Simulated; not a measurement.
## Electronic structure of C2H7FSi···H2 in real space

```xyz
13

Si   -0.2973    0.6113    0.6578
H     2.7934   -1.1265   -1.1837
C    -0.6253   -1.1859    0.9869
C    -0.6000    1.0848   -1.1114
H    -1.0993    1.4667    1.5737
H     2.6746   -0.6246   -0.6435
F     1.2484    0.9085    0.9980
H    -0.0199   -1.8207    0.3352
H    -1.6781   -1.4214    0.8075
H    -0.3951   -1.4425    2.0235
H    -0.3578    2.1361   -1.2824
H     0.0077    0.4796   -1.7888
H    -1.6513    0.9345   -1.3728
```

The product side of a reaction path; geometry: PBE0-D4/def2-TZVP.

Method: RKS PBE0-D4/def2-TZVPP.

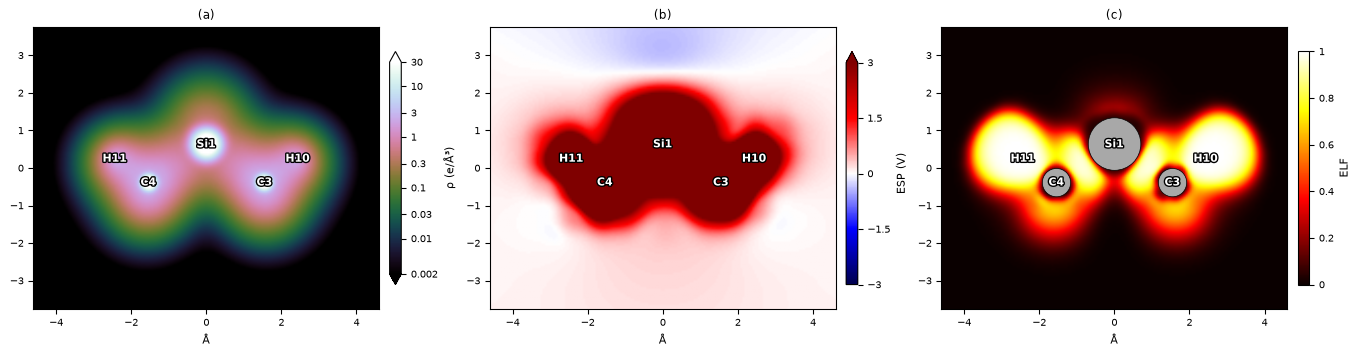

Figure 1. (a) total electron density; (b) molecular electrostatic potential; (c) ELF on the plane of atoms Si1, C4 and H11. Grey discs cover the atomic cores in the ELF map.

Q: What does the map show?

A: The plane passes through Si, C and H nuclei.
C–Si (1.86 Å): the density is about 1 e/Å³ at the midpoint; the ELF peaks at about 0.95 between the atoms: localised, covalent bonding.
C–H (1.09 Å): the density is about 2 e/Å³ at the midpoint; the ELF climbs to about 1 towards the hydrogen, as it does in any bond to H: an ordinary covalent bond to hydrogen.
Outside the dense part of the complex the potential is most negative (−0.4 V) near F7, which lies off the plane.

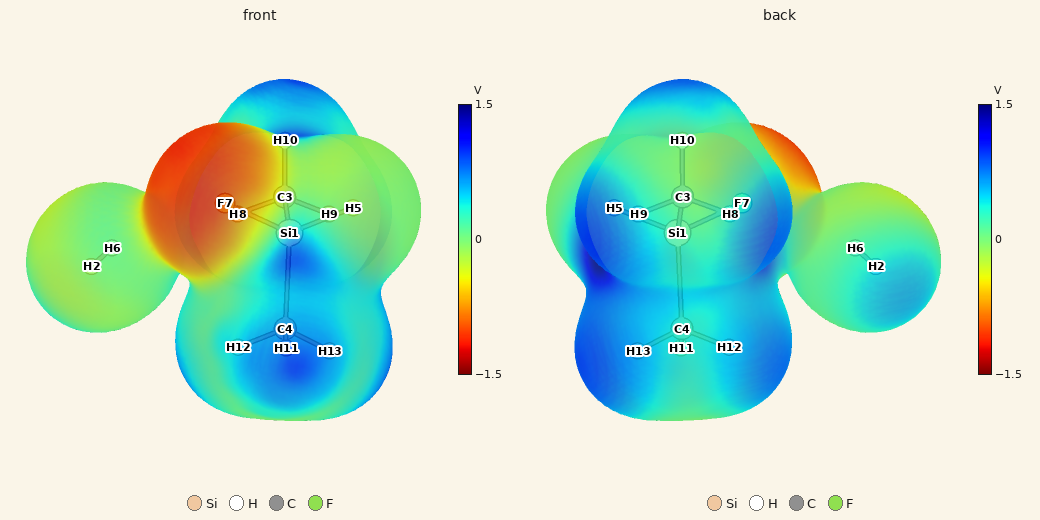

Figure 2. The molecular electrostatic potential painted on the density surface at 0.002 e/bohr³, seen from the front and from behind; red is negative and blue positive.

Q: Describe the electrostatic potential map.

A: The most negative region (about −1.1 V) lies over F7, the most positive (about +1.2 V) over Si1.

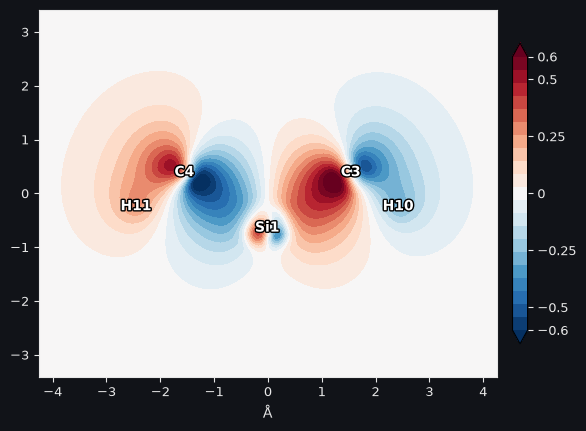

Figure 3. The HOMO on the plane of atoms Si1, C3 and H10 (values in Å⁻³ᐟ²; the overall sign is arbitrary).

Q: Where does this orbital lie, and at what energy?

A: Its weight (Hirshfeld) is mainly on C3 (about 25 %), C4 (about 25 %), Si1 (about 20 %) and F7 (about 10 %). Its energy is −8.87 eV.

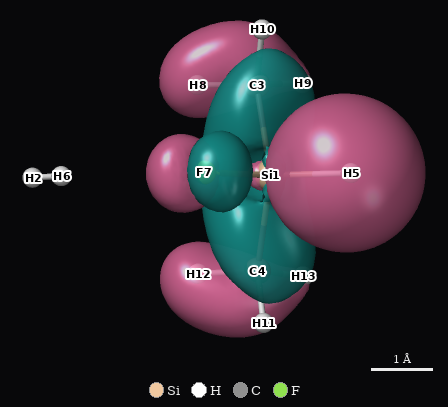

Figure 4. The HOMO−1 at ±0.08 Å⁻³ᐟ² (teal and pink are the two phases), seen across its widest extent.

Q: Describe this orbital and give its energy.

A: Its weight (Hirshfeld) is mainly on H5 (about 30 %), Si1 (about 30 %), C3 (about 10 %), C4 (about 10 %) and F7 (about 10 %). Its energy is −8.94 eV.

Timing: the PBE0-D4/def2-TZVPP run behind this (13 atoms in its input) took 4.2 s on 4 threads of Arm Neoverse N1. Launch command: `dft run in.yaml --threads 4 --pin off --events-out ev --progress --plain --max-ram 9574MiB`. The host was shared, so the time is rough. The program was a development build.
